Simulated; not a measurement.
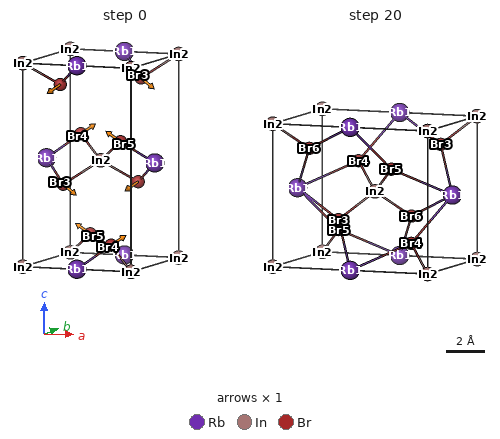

The structure of a crystal of RbInBr$_{4}$ (built on the BPS4-23 type type) before (left) and after (right) a relaxation, at one scale. The orange arrows give the displacements (the part carried along by the change of the cell is left out), at their true length.

Style: ball-and-stick. Shown: the conventional cell (2 times the calculation's cell), slightly off an axis. Lengths and directions refer to the drawn axes.

Computed with DFT, PBEsol, plane waves, PAW. (plane-wave cutoff 420 eV; k-point mesh 6 × 6 × 6; occupations fermi dirac; smearing width 0.03 eV; no spin polarisation; cell and atoms relaxed; force threshold 0.01 eV/Å; at most 120 steps)

> Describe what moved and what it gained.

The run was cut off at its time limit before the relaxation converged, so the last structure is only a point on the way. The largest moves relative to the cell, 1.01 Å, are those of Br3, Br4, Br5 and Br6. Br3 goes roughly along [3 0 −2]. Rb and In stay in place. The volume changes by +4.8 %, with a 6.175 → 8.832 Å (+43.0 %), b 6.829 → 7.121 Å (+4.3 %), c 10.872 → 7.639 Å (−29.7 %). Some distances before and after: Rb1–Br3 5.015 → 3.545 Å, Rb1–In2 3.087 → 4.416 Å, Rb1–Br3 (another image) 2.275 → 3.539 Å, In2–Br3 2.398 → 2.519 Å. New bonds form: Rb1–Br3 (5.01 → 3.54 Å), Rb1–Br4 (5.01 → 3.54 Å), Rb1–Br5 (5.01 → 3.54 Å), Rb1–Br6 (5.01 → 3.54 Å). Bond angles that change, for instance: Br3–Rb1–Br4 100.7° → 69.5°, Br3–Rb1–Br5 112.3° → 131.9°, Br3–Rb1–Br6 115.7° → 133.0°. The space group stays I222 (No. 23). After 19 accepted moves (20 points after the start) the energy has fallen by 12.530 eV per cell of the calculation. The largest force component goes from 6 to 0.0049 eV/Å. The pressure goes from 24.15 to 0.02 GPa. The SCF was repeated once at an unchanged geometry on a basis and grid sized afresh for the cell, which shifted the energy by 0.112 eV per cell of the calculation at most.

Cost: the PBEsol relaxation behind this (6 atoms in its input) was stopped at its time limit after 9.3 min of wall time on 2 threads of Intel Xeon at 2.5 GHz (Skylake/Cascade Lake), with a peak memory of 0.64 GiB. The command was `dft run input.yaml --threads 2 --pin off --max-ram 2211MiB --backend cpu --events-out ev --progress --plain --runs-dir out`. The host was shared, so the time is rough. The program was a development build.
